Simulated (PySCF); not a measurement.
# C₅H₁₁AlO: what the fields show

Input file:

```
{"job": {"kind": "nmr", "xc": "PBE0", "basis": "pcSseg-1"}, "charge": 0, "multiplicity": 1}
C     -3.543617     0.215864     0.289559
C     -2.531525    -0.132570    -0.794113
O     -1.222029     0.029143    -0.330511
Al     0.259539     0.266393     0.337964
C      2.006665    -0.459108    -0.249295
C      2.948685    -0.682480     0.918740
C      3.149720     0.495196     0.040274
H     -4.554891     0.081134    -0.085465
H     -3.392824    -0.426576     1.154065
H     -3.409503     1.249229     0.600040
H     -2.668905    -1.173255    -1.111259
H     -2.679953     0.516793    -1.665668
H      0.314552     1.166709     1.578714
H      2.186091    -1.121006    -1.096315
H      2.569856    -0.497036     1.917516
H      3.655334    -1.498521     0.868028
H      3.997907     0.508080    -0.629433
H      2.906139     1.468329     0.451223
```

Run with:

```sh
OMP_NUM_THREADS=1 python probes_run.py task.json out
```

Geometry: GFN2-xTB.

Computed with PBE0/pcSseg-1, SCF density, gas phase, non-relativistic in PySCF.

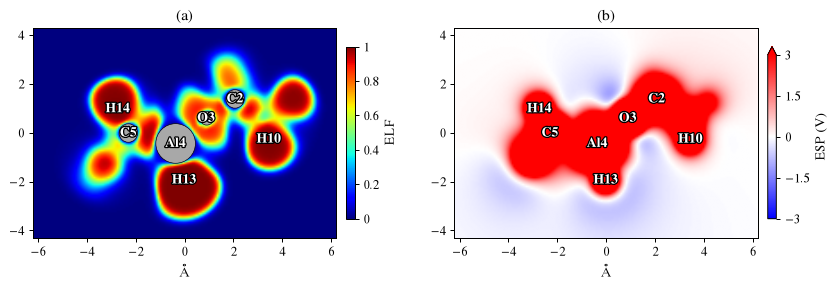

Figure 1. (a) ELF; (b) molecular electrostatic potential on the plane of atoms C5, Al4 and H13. Grey discs cover the atomic cores in the ELF map.

Describe what can be read from this map.

- The plane passes through C, O, Al and H nuclei.
- C–O (1.40 Å): the ELF peaks at about 0.85 between the atoms (a shared but strongly polarised pair).
- Al–O (1.64 Å): the ELF peaks at about 0.80 in the valence shell of O, 0.6 Å from its nucleus, and is about 0.30 at the midpoint.
- C–Al (1.98 Å): the ELF peaks at about 0.95 between the atoms, as expected for a shared but strongly polarised pair.
- C–H (1.09 Å): the ELF climbs to about 1 towards the hydrogen, as it does in any bond to H: an ordinary covalent bond to hydrogen.
- Al–H (1.53 Å): the ELF climbs to about 1 towards the hydrogen.
- The ELF also peaks beside O3, away from the bonds: lone-pair regions.
- In this plane, outside the dense part of the molecule, the potential is most negative (−1.1 V) near O3.

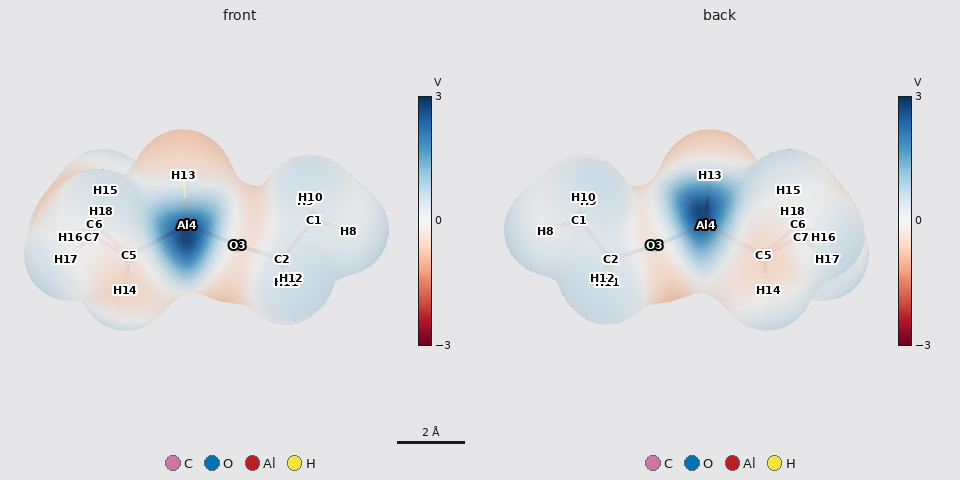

Figure 2. The electrostatic potential painted on the density surface at 0.002 e/bohr³, seen from the front and from behind; the colour scale runs from red (negative) to blue (positive).

Where is the surface potential most negative and most positive?

The most negative region (about −0.7 V) lies over O3 and H13, the most positive (about +2.6 V) over Al4.

Run time: the PBE0/pcSseg-1 NMR shielding run behind this (18 atoms in its input) took 56 s of wall time on one thread of Arm Neoverse N1, with a peak memory of 0.81 GiB. The host was shared, so the time is rough.
